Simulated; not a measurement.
# LiH (001) on SrIrO3(001): work function and capacitance, part 7 of 8

Aim: how a film of LiH (001) changes the work function of SrIrO3(001), and how thick it looks to a field.

Plane-wave DFT, LDA, built-in PAW (the session's first sound run).

So far, work function, upper face (eV): step 2 (the bare metal) 5.35; step 3 (19 atoms, units 1) 4.48; step 8 (23 atoms, units 2) 3.56; step 13 (27 atoms, units 3) 3.80.

### 17. Field on, atoms free, 27 atoms, units 3, field -0.1 V/Å

The opposite sign, again from the field-free geometry; the difference of the two cancels what relaxes without a field.

File input.yaml:

```yaml
crystal:
  lattice:
    - [4.0800000039, 0.0, 0.0]
    - [0.0, 4.0800000039, 0.0]
    - [0.0, 0.0, 33.7024718662]
  atoms:
    - { symbol: Sr, position: [0.0, 0.0, 0.2670427272] }
    - { symbol: O, position: [0.5, 0.5, 0.2670427272] }
    - { symbol: Ir, position: [0.5, 0.5, 0.3241451967] }
    - { symbol: O, position: [0.0, 0.5, 0.3241451967] }
    - { symbol: O, position: [0.5, 0.0, 0.3241451967] }
    - { symbol: Sr, position: [0.0, 0.0, 0.381880119] }
    - { symbol: O, position: [0.5, 0.5, 0.3805080937] }
    - { symbol: Ir, position: [0.5, 0.5, 0.4362500533] }
    - { symbol: O, position: [0.0, 0.5, 0.4327401848] }
    - { symbol: O, position: [0.5, 0.0, 0.4327401848] }
    - { symbol: Sr, position: [0.0, 0.0, 0.4969833039] }
    - { symbol: O, position: [0.5, 0.5, 0.4916162994] }
    - { symbol: Ir, position: [0.5, 0.5, 0.5517446297] }
    - { symbol: O, position: [0.0, 0.5, 0.5420748764] }
    - { symbol: O, position: [0.5, 0.0, 0.5420748764] }
    - { symbol: Li, position: [0.5, 0.0, 0.5992970986] }
    - { symbol: Li, position: [0.0, 0.5, 0.5992970986] }
    - { symbol: H, position: [0.5, 0.5, 0.5997447008] }
    - { symbol: H, position: [0.0, 0.0, 0.6075019766] }
    - { symbol: Li, position: [0.5, 0.5, 0.6645215089] }
    - { symbol: Li, position: [0.0, 0.0, 0.6603493057] }
    - { symbol: H, position: [0.5, 0.0, 0.6611330779] }
    - { symbol: H, position: [0.0, 0.5, 0.6611330779] }
    - { symbol: Li, position: [0.5, 0.0, 0.7180346868] }
    - { symbol: Li, position: [0.0, 0.5, 0.7180346868] }
    - { symbol: H, position: [0.5, 0.5, 0.7196469841] }
    - { symbol: H, position: [0.0, 0.0, 0.7197236159] }
kpoints:
  mp_grid: { grid: [8, 8, 1] }
hamiltonian:
  xc: lda
scf:
  occupations: { method: fermi_dirac, width: 0.1 }
  convergence: { dr2_threshold: 1.0e-10 }
efield:
  axis: 3
  dipole_correction: true
  ramp_position: 0.97
  ramp_width: 0.06
  amplitude: -0.1
relax:
  f_tol: 0.001
  max_steps: 60
  constraints: [{ sites: [0, 1, 2, 3, 4] }]
output:
  write_potential: true
  write_density: true
  volumetric_format: npy
```

Started as:

```
dft run input.yaml --threads 4 --pin off --max-ram 12288MiB --backend cpu --events-out ev --progress --plain --runs-dir out
```

Numbers of over 12 decimals in the logs are rounded to 6 here.

Log:

```text
[...]
Crystal: 27 atoms, lattice volume = 561.025 Å³
Basis set: ecut = 420 eV, 11009 PW (Γ)
Bands: 107, of which v1, the nominal top of the filled ones, is band 80 counted from 1 (79 counted from 0)
Symmetry: 8 space group operations
[...]
k-points: 15 of 64
[...]
- { symbol: H, position: [0, 0.0, 0.607571] }
    - { symbol: Li, position: [0.500000, 0.500000, 0.664434] }
    - { symbol: Li, position: [0, 0.0, 0.660336] }
    - { symbol: H, position: [0.500000, 0.0, 0.661226] }
    - { symbol: H, position: [0, 0.500000, 0.661226] }
    - { symbol: Li, position: [0.500000, 0.0, 0.717958] }
    - { symbol: Li, position: [0, 0.500000, 0.717958] }
    - { symbol: H, position: [0.500000, 0.500000, 0.719731] }
    - { symbol: H, position: [0, 0.0, 0.719930] }
[key lines of the parts left out:]
SCF converged after 9 iterations
Free energy (F): -51629.933106 eV
Fermi energy:    3.157982 eV
Dipole field:    D = -0.116968 V/Å  (p = -0.362651 e·Å, saw-weighted, corrected)
```

Wall time 4.1 min (4 threads of Arm Neoverse V1, shared host); peak memory 1.8 GiB; 16 min of CPU time.

The relaxation took 7 steps and lowered the energy by 3.9e-4 eV; the largest force on the free atoms ends at 2.4e-4 eV/Å.

The dipole is -0.363 e·Å.

### 18. Film on the metal, relaxed, 35 atoms, units 5

System of this step: 5 units of LiH (001) on SrIrO3(001). The cell holds 35 atoms: 3 Sr, 9 O, 3 Ir, 10 Li and 10 H. Cell: a = 4.080 Å, b = 4.080 Å, c = 37.782 Å, α = 90.0°, β = 90.0°, γ = 90.0°. Regions: metal, 15 atoms (3 Sr, 9 O and 3 Ir); film, 20 atoms (10 Li and 10 H). Vacuum lies along c.

The next thickness, treated alike, to see whether the work function has settled and what the added layers screen.

File input.yaml:

```yaml
crystal:
  lattice:
    - [4.0800000039, 0.0, 0.0]
    - [0.0, 4.0800000039, 0.0]
    - [0.0, 0.0, 37.7824718662]
  atoms:
    - { symbol: Sr, position: [0.0, 0.0, 0.2382056958] }
    - { symbol: O, position: [0.5, 0.5, 0.2382056958] }
    - { symbol: Ir, position: [0.5, 0.5, 0.2891418648] }
    - { symbol: O, position: [0.0, 0.5, 0.2891418648] }
    - { symbol: O, position: [0.5, 0.0, 0.2891418648] }
    - { symbol: Sr, position: [0.0, 0.0, 0.3400780339] }
    - { symbol: O, position: [0.5, 0.5, 0.3400780339] }
    - { symbol: Ir, position: [0.5, 0.5, 0.3910142029] }
    - { symbol: O, position: [0.0, 0.5, 0.3910142029] }
    - { symbol: O, position: [0.5, 0.0, 0.3910142029] }
    - { symbol: Sr, position: [0.0, 0.0, 0.4419503719] }
    - { symbol: O, position: [0.5, 0.5, 0.4419503719] }
    - { symbol: Ir, position: [0.5, 0.5, 0.4928865409] }
    - { symbol: O, position: [0.0, 0.5, 0.4928865409] }
    - { symbol: O, position: [0.5, 0.0, 0.4928865409] }
    - { symbol: Li, position: [0.5, 0.0, 0.54582114] }
    - { symbol: Li, position: [0.0, 0.5, 0.54582114] }
    - { symbol: H, position: [0.5, 0.5, 0.54582114] }
    - { symbol: H, position: [0.0, 0.0, 0.54582114] }
    - { symbol: Li, position: [0.5, 0.5, 0.5998144311] }
    - { symbol: Li, position: [0.0, 0.0, 0.5998144311] }
    - { symbol: H, position: [0.5, 0.0, 0.5998144311] }
    - { symbol: H, position: [0.0, 0.5, 0.5998144311] }
    - { symbol: Li, position: [0.5, 0.0, 0.6538077221] }
    - { symbol: Li, position: [0.0, 0.5, 0.6538077221] }
    - { symbol: H, position: [0.5, 0.5, 0.6538077221] }
    - { symbol: H, position: [0.0, 0.0, 0.6538077221] }
    - { symbol: Li, position: [0.5, 0.5, 0.7078010131] }
    - { symbol: Li, position: [0.0, 0.0, 0.7078010131] }
    - { symbol: H, position: [0.5, 0.0, 0.7078010131] }
    - { symbol: H, position: [0.0, 0.5, 0.7078010131] }
    - { symbol: Li, position: [0.5, 0.0, 0.7617943042] }
    - { symbol: Li, position: [0.0, 0.5, 0.7617943042] }
    - { symbol: H, position: [0.5, 0.5, 0.7617943042] }
    - { symbol: H, position: [0.0, 0.0, 0.7617943042] }
kpoints:
  mp_grid: { grid: [8, 8, 1] }
hamiltonian:
  xc: lda
scf:
  occupations: { method: fermi_dirac, width: 0.1 }
  convergence: { dr2_threshold: 1.0e-09 }
efield:
  axis: 3
  dipole_correction: true
  ramp_position: 0.97
  ramp_width: 0.06
relax:
  f_tol: 0.005
  max_steps: 90
  constraints: [{ sites: [0, 1, 2, 3, 4] }]
output:
  write_potential: true
  write_density: true
  volumetric_format: npy
```

Log:

```text
[...]
Crystal: 35 atoms, lattice volume = 628.942 Å³
Basis set: ecut = 420 eV, 12287 PW (Γ)
Bands: 123, of which v1, the nominal top of the filled ones, is band 88 counted from 1 (87 counted from 0)
Symmetry: 8 space group operations
[...]
k-points: 15 of 64
[...]
- { symbol: H, position: [0, 0.0, 0.642019] }
    - { symbol: Li, position: [0.5, 0.5, 0.693276] }
    - { symbol: Li, position: [0, 0.0, 0.693048] }
    - { symbol: H, position: [0.5, 0.0, 0.692989] }
    - { symbol: H, position: [0, 0.5, 0.692989] }
    - { symbol: Li, position: [0.5, 0.0, 0.743053] }
    - { symbol: Li, position: [0, 0.5, 0.743053] }
    - { symbol: H, position: [0.5, 0.5, 0.744348] }
    - { symbol: H, position: [0, 0.0, 0.744338] }
[key lines of the parts left out:]
SCF converged after 11 iterations
Free energy (F): -52502.694111 eV
Fermi energy:    2.910318 eV
Dipole field:    D = -0.054078 V/Å  (p = -0.187961 e·Å, saw-weighted, corrected)
Work function:   Φ+ = 3.7769 eV   Φ− = 1.7337 eV
```

Elapsed: 9.4 min, on 4 threads; peak memory 2.1 GiB.

Relaxation path:

| step | energy less that of the first step (eV) | largest force component (eV/Å) |
| --- | --- | --- |
| 1 | 0.0000 | 2.4030 |
| 2 | -0.6221 | 2.2384 |
| 3 | -0.6724 | 5.1394 |
| 4 | -1.0587 | 2.1908 |
| 5 | -1.2081 | 0.1771 |
| 6 | -1.2410 | 0.2407 |
| 7 | -1.2570 | 0.1340 |
| 8 | -1.2589 | 0.0336 |
| 9 | -1.2593 | 0.0229 |
| 10 | -1.2594 | 0.0089 |
| 11 | -1.2594 | 0.0028 |

Forces are held to the 8 operations that the run works with; a distortion that breaks them can't arise in this run.

The atoms that moved most (Å):

| atom | dx | dy | dz | length |
| --- | --- | --- | --- | --- |
| Li32 | 0.000 | 0.000 | -0.708 | 0.708 |
| Li33 | 0.000 | 0.000 | -0.708 | 0.708 |
| H35 | 0.000 | 0.000 | -0.660 | 0.660 |
| H34 | 0.000 | 0.000 | -0.659 | 0.659 |
| H31 | 0.000 | 0.000 | -0.560 | 0.560 |
| H30 | 0.000 | 0.000 | -0.560 | 0.560 |
| Li29 | 0.000 | 0.000 | -0.557 | 0.557 |
| Li28 | 0.000 | 0.000 | -0.549 | 0.549 |

The relaxed structure:

```cif
data_structure
_symmetry_space_group_name_H-M 'P 1'
_symmetry_Int_Tables_number 1
_cell_length_a 4.0800
_cell_length_b 4.0800
_cell_length_c 37.7825
_cell_angle_alpha 90.000
_cell_angle_beta 90.000
_cell_angle_gamma 90.000
_cell_volume 628.94
loop_
_atom_site_label
_atom_site_type_symbol
_atom_site_fract_x
_atom_site_fract_y
_atom_site_fract_z
_atom_site_occupancy
Sr1 Sr 0.00000 0.00000 0.23821 1
O2 O 0.50000 0.50000 0.23821 1
Ir3 Ir 0.50000 0.50000 0.28914 1
O4 O 0.00000 0.50000 0.28914 1
O5 O 0.50000 0.00000 0.28914 1
Sr6 Sr 0.00000 0.00000 0.34064 1
O7 O 0.50000 0.50000 0.33942 1
Ir8 Ir 0.50000 0.50000 0.38914 1
O9 O 0.00000 0.50000 0.38602 1
O10 O 0.50000 0.00000 0.38602 1
Sr11 Sr 0.00000 0.00000 0.44331 1
O12 O 0.50000 0.50000 0.43852 1
Ir13 Ir 0.50000 0.50000 0.49215 1
O14 O 0.00000 0.50000 0.48353 1
O15 O 0.50000 0.00000 0.48353 1
Li16 Li 0.50000 0.00000 0.53455 1
Li17 Li 0.00000 0.50000 0.53455 1
H18 H 0.50000 0.50000 0.53499 1
H19 H 0.00000 0.00000 0.54179 1
Li20 Li 0.50000 0.50000 0.59301 1
Li21 Li 0.00000 0.00000 0.58896 1
H22 H 0.50000 0.00000 0.59000 1
H23 H 0.00000 0.50000 0.59000 1
Li24 Li 0.50000 0.00000 0.64190 1
Li25 Li 0.00000 0.50000 0.64190 1
H26 H 0.50000 0.50000 0.64216 1
H27 H 0.00000 0.00000 0.64202 1
Li28 Li 0.50000 0.50000 0.69328 1
Li29 Li 0.00000 0.00000 0.69305 1
H30 H 0.50000 0.00000 0.69299 1
H31 H 0.00000 0.50000 0.69299 1
Li32 Li 0.50000 0.00000 0.74305 1
Li33 Li 0.00000 0.50000 0.74305 1
H34 H 0.50000 0.50000 0.74435 1
H35 H 0.00000 0.00000 0.74434 1
```

Running mean over 3.849 and then 2.04 Å of the planar mean; the ramp of the sawtooth is left out. Electron's electrostatic potential energy less the Fermi level against z:

| z (Å) | electron's electrostatic potential energy less the Fermi level (eV) |
| --- | --- |
| 4 | 1.72 |
| 6 | 1.23 |
| 8 | -3.27 |
| 10 | -7.58 |
| 12 | -8.02 |
| 14 | -7.81 |
| 16 | -7.55 |
| 18 | -6.87 |
| 20 | -3.40 |
| 22 | -1.18 |
| 24 | -1.31 |
| 26 | -1.31 |
| 28 | -0.173 |
| 30 | 2.42 |
| 32 | 3.75 |
| 34 | 3.78 |

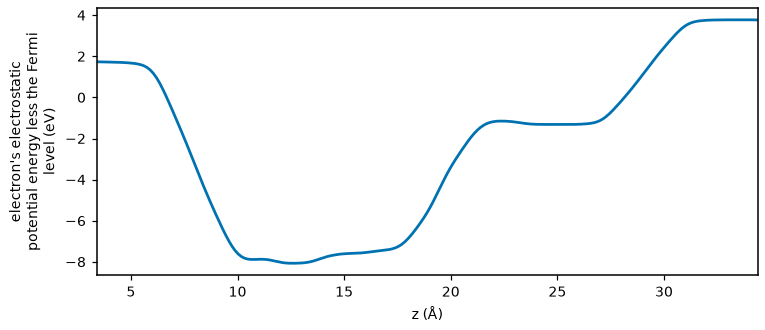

Electron's electrostatic potential energy less the Fermi level against z.

The relaxation took 11 steps and lowered the energy by 1.3 eV; the largest force on the free atoms ends at 0.0028 eV/Å.

By hand: a sheet of dipoles makes a step −p/(ε₀A) in the electron's potential. With e/ε₀ = 180.95 V·Å, p = -0.1880 e·Å and A = 16.65 Å², that is −180.95 × (-0.1880) / 16.65 = +2.043 eV, and the two vacuum levels of the run differ by +2.043 eV.

The work function is now 3.78 eV, -1.58 eV from the bare metal.

### 19. Single point, 35 atoms, units 5, field 0.1 V/Å

File input.yaml:

```yaml
crystal:
  lattice:
    - [4.0800000039, 0.0, 0.0]
    - [0.0, 4.0800000039, 0.0]
    - [0.0, 0.0, 37.7824718662]
  atoms:
    - { symbol: Sr, position: [0.0, 0.0, 0.2382056958] }
    - { symbol: O, position: [0.5, 0.5, 0.2382056958] }
    - { symbol: Ir, position: [0.5, 0.5, 0.2891418648] }
    - { symbol: O, position: [0.0, 0.5, 0.2891418648] }
    - { symbol: O, position: [0.5, 0.0, 0.2891418648] }
    - { symbol: Sr, position: [0.0, 0.0, 0.3406359146] }
    - { symbol: O, position: [0.5, 0.5, 0.3394163499] }
    - { symbol: Ir, position: [0.5, 0.5, 0.3891364916] }
    - { symbol: O, position: [0.0, 0.5, 0.3860171617] }
    - { symbol: O, position: [0.5, 0.0, 0.3860171617] }
    - { symbol: Sr, position: [0.0, 0.0, 0.4433117519] }
    - { symbol: O, position: [0.5, 0.5, 0.4385225767] }
    - { symbol: Ir, position: [0.5, 0.5, 0.4921544216] }
    - { symbol: O, position: [0.0, 0.5, 0.483527148] }
    - { symbol: O, position: [0.5, 0.0, 0.483527148] }
    - { symbol: Li, position: [0.5, 0.0, 0.5345531842] }
    - { symbol: Li, position: [0.0, 0.5, 0.5345531842] }
    - { symbol: H, position: [0.5, 0.5, 0.5349878914] }
    - { symbol: H, position: [0.0, 0.0, 0.5417933257] }
    - { symbol: Li, position: [0.5, 0.5, 0.5930069993] }
    - { symbol: Li, position: [0.0, 0.0, 0.5889591834] }
    - { symbol: H, position: [0.5, 0.0, 0.5899997518] }
    - { symbol: H, position: [0.0, 0.5, 0.5899997518] }
    - { symbol: Li, position: [0.5, 0.0, 0.641902147] }
    - { symbol: Li, position: [0.0, 0.5, 0.641902147] }
    - { symbol: H, position: [0.5, 0.5, 0.642157381] }
    - { symbol: H, position: [0.0, 0.0, 0.6420187376] }
    - { symbol: Li, position: [0.5, 0.5, 0.6932756457] }
    - { symbol: Li, position: [0.0, 0.0, 0.6930482998] }
    - { symbol: H, position: [0.5, 0.0, 0.6929885001] }
    - { symbol: H, position: [0.0, 0.5, 0.6929885001] }
    - { symbol: Li, position: [0.5, 0.0, 0.7430529073] }
    - { symbol: Li, position: [0.0, 0.5, 0.7430529073] }
    - { symbol: H, position: [0.5, 0.5, 0.7443475575] }
    - { symbol: H, position: [0.0, 0.0, 0.7443382046] }
kpoints:
  mp_grid: { grid: [8, 8, 1] }
hamiltonian:
  xc: lda
scf:
  occupations: { method: fermi_dirac, width: 0.1 }
  convergence: { dr2_threshold: 1.0e-10 }
efield:
  axis: 3
  dipole_correction: true
  ramp_position: 0.97
  ramp_width: 0.06
  amplitude: 0.1
output:
  write_potential: true
  write_density: true
  volumetric_format: npy
```

Log:

```text
[...]
Crystal: 35 atoms, lattice volume = 628.942 Å³
Basis set: ecut = 420 eV, 12287 PW (Γ)
Bands: 123, of which v1, the nominal top of the filled ones, is band 88 counted from 1 (87 counted from 0)
Symmetry: 8 space group operations
[...]
k-points: 15 of 64
[...]
k-point 0: bands = [... 84 lower, 1.8637, 1.9826, 2.1264, 2.1376, 2.4198, 2.7571, 2.7571, 2.8099, ... 31 higher]
  k-point 1: bands = [... 84 lower, 1.6891, 1.9528, 2.1232, 2.5772, 2.6189, 2.7480, 2.7761, 3.0221, ... 31 higher]
  k-point 2: bands = [... 84 lower, 1.7934, 1.7975, 1.9620, 2.6935, 2.7286, 2.8642, 3.0549, 3.4430, ... 31 higher]
  k-point 14: bands = [... 84 lower, 2.8966, 3.0839, 3.2070, 3.2070, 3.2653, 4.5380, 5.8320, 5.8320, ... 31 higher]
[key lines of the parts left out:]
SCF converged after 28 iterations
Free energy (F): -52502.685396 eV
Fermi energy:    2.775919 eV
Dipole field:    D = 0.004443 V/Å  (p = 0.015444 e·Å, saw-weighted, corrected)
```

It took 2.2 min on 4 threads; peak memory 2.4 GiB.

The dipole is 0.0154 e·Å.

### 20. Atoms held, 35 atoms, units 5, field -0.1 V/Å

input.yaml, as its differences from that of step 19:

```diff
@@ -53,3 +53,3 @@
   ramp_width: 0.06
-  amplitude: 0.1
+  amplitude: -0.1
 output:
```

Log:

```text
[...]
Crystal: 35 atoms, lattice volume = 628.942 Å³
Basis set: ecut = 420 eV, 12287 PW (Γ)
Bands: 123, of which v1, the nominal top of the filled ones, is band 88 counted from 1 (87 counted from 0)
Symmetry: 8 space group operations
[...]
k-points: 15 of 64
[...]
k-point 0: bands = [... 84 lower, 1.9535, 2.0822, 2.2877, 2.3857, 2.3967, 3.0141, 3.0141, 3.0600, ... 31 higher]
  k-point 1: bands = [... 84 lower, 1.9422, 1.9930, 2.0824, 2.8384, 2.8773, 3.0050, 3.0350, 3.4345, ... 31 higher]
  k-point 2: bands = [... 84 lower, 1.9606, 2.0453, 2.1332, 2.9520, 2.9856, 3.1233, 3.3144, 3.6944, ... 31 higher]
  k-point 14: bands = [... 84 lower, 3.1549, 3.3415, 3.4648, 3.4648, 3.5180, 4.7585, 6.1171, 6.1171, ... 31 higher]
[key lines of the parts left out:]
SCF converged after 27 iterations
Free energy (F): -52502.722654 eV
Fermi energy:    3.034235 eV
Dipole field:    D = -0.109723 V/Å  (p = -0.381370 e·Å, saw-weighted, corrected)
```

Wall time 2.2 min (4 threads); peak memory 2.4 GiB; 8.5 min of CPU time.

The dipole is -0.381 e·Å.

### 21. Field on, atoms free, 35 atoms, units 5, field 0.1 V/Å

The same pair of relaxations in the field for this thickness.

input.yaml, as its differences from that of step 20:

```diff
@@ -53,3 +53,7 @@
   ramp_width: 0.06
-  amplitude: -0.1
+  amplitude: 0.1
+relax:
+  f_tol: 0.001
+  max_steps: 60
+  constraints: [{ sites: [0, 1, 2, 3, 4] }]
 output:
```

Log:

```text
[...]
Crystal: 35 atoms, lattice volume = 628.942 Å³
Basis set: ecut = 420 eV, 12287 PW (Γ)
Bands: 123, of which v1, the nominal top of the filled ones, is band 88 counted from 1 (87 counted from 0)
Symmetry: 8 space group operations
[...]
k-points: 15 of 64
[...]
- { symbol: H, position: [0.5, 0.5, 0.642101] }
    - { symbol: H, position: [0, 0.0, 0.641920] }
    - { symbol: Li, position: [0.5, 0.5, 0.693325] }
    - { symbol: Li, position: [0.0, 0.0, 0.693088] }
    - { symbol: H, position: [0.5, 0.0, 0.692921] }
    - { symbol: H, position: [0, 0.5, 0.692921] }
    - { symbol: Li, position: [0.5, 0.0, 0.743124] }
    - { symbol: Li, position: [0, 0.5, 0.743124] }
    - { symbol: H, position: [0.5, 0.5, 0.744227] }
    - { symbol: H, position: [0, 0.0, 0.744208] }
[key lines of the parts left out:]
SCF converged after 10 iterations
Free energy (F): -52502.685919 eV
Fermi energy:    2.813679 eV
Dipole field:    D = 0.007358 V/Å  (p = 0.025575 e·Å, saw-weighted, corrected)
```

Elapsed: 4.6 min, on 4 threads; peak memory 2.1 GiB; 18 min of CPU time.

The relaxation took 5 steps and lowered the energy by 5.2e-4 eV; the largest force on the free atoms ends at 6.5e-4 eV/Å.

The dipole is 0.0256 e·Å.

### 22. Relaxing in the field, 35 atoms, units 5, field -0.1 V/Å

The opposite sign, again from the field-free geometry; the difference of the two cancels what relaxes without a field.

input.yaml, as its differences from that of step 21:

```diff
@@ -53,3 +53,3 @@
   ramp_width: 0.06
-  amplitude: 0.1
+  amplitude: -0.1
 relax:
```

Log:

```text
[...]
Crystal: 35 atoms, lattice volume = 628.942 Å³
Basis set: ecut = 420 eV, 12287 PW (Γ)
Bands: 123, of which v1, the nominal top of the filled ones, is band 88 counted from 1 (87 counted from 0)
Symmetry: 8 space group operations
[...]
k-points: 15 of 64
[...]
- { symbol: H, position: [0.5, 0.5, 0.642232] }
    - { symbol: H, position: [0, 0.0, 0.642142] }
    - { symbol: Li, position: [0.5, 0.5, 0.693246] }
    - { symbol: Li, position: [0, 0.0, 0.693029] }
    - { symbol: H, position: [0.5, 0.0, 0.693080] }
    - { symbol: H, position: [0, 0.5, 0.693080] }
    - { symbol: Li, position: [0.5, 0.0, 0.743015] }
    - { symbol: Li, position: [0, 0.5, 0.743015] }
    - { symbol: H, position: [0.5, 0.5, 0.744502] }
    - { symbol: H, position: [0, 0.0, 0.744503] }
[key lines of the parts left out:]
SCF converged after 10 iterations
Free energy (F): -52502.723240 eV
Fermi energy:    2.989803 eV
Dipole field:    D = -0.113067 V/Å  (p = -0.392993 e·Å, saw-weighted, corrected)
```

Wall time 4.7 min (4 threads); peak memory 2.1 GiB.

The relaxation took 5 steps and lowered the energy by 5.9e-4 eV; the largest force on the free atoms ends at 4.2e-4 eV/Å.

The dipole is -0.393 e·Å.

### 23. Work function against thickness

This step: plane-wave DFT, LDA, built-in PAW; work function against the film's thickness.

The runs are now put side by side.

Table of work function, upper face by units of the film:

| units of the film | work function, upper face (eV) |
| --- | --- |
| 0.00 | 5.35 |
| 1.00 | 4.48 |
| 2.00 | 3.56 |
| 3.00 | 3.80 |
| 5.00 | 3.78 |

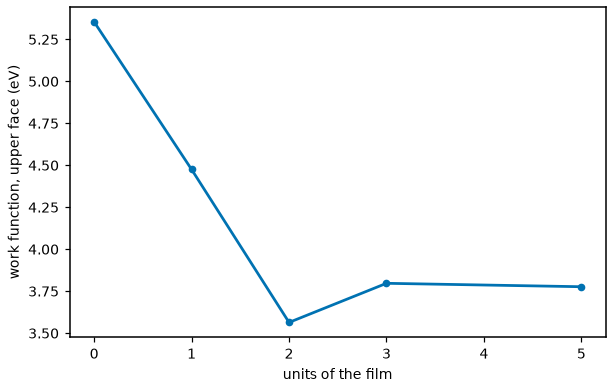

Work function, upper face, plotted against units of the film.

Table of dipole along the normal by units of the film:

| units of the film | dipole along the normal (e·Å) |
| --- | --- |
| 0.00 | -0.329 |
| 1.00 | -0.252 |
| 2.00 | -0.168 |
| 3.00 | -0.190 |
| 5.00 | -0.188 |

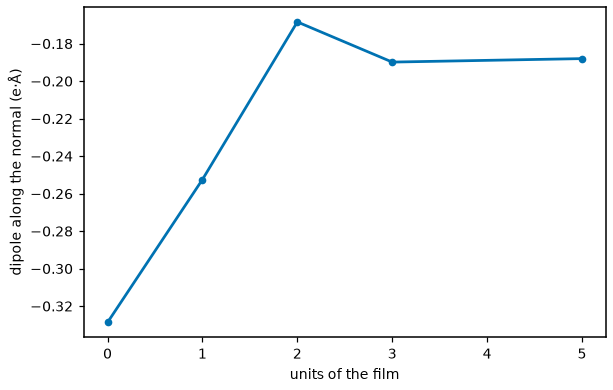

Dipole along the normal, plotted against units of the film.

(Continued in part 8 of 8.)

[Logs are printed without paths, hosts, clocks, repeated set-up lines and the standing remarks that a program may print on its own settings, such as how far it seeks lower states.]

[Hosts, paths, dates, database ids (printed as entryN), source tags and the programs' standing remarks are cut or masked in the printed files.]

[Maps of the electrostatic potential energy from the program leave out the sawtooth potential of an applied field or a dipole correction, so their vacuum need not be flat; planar profiles and work functions include it.]
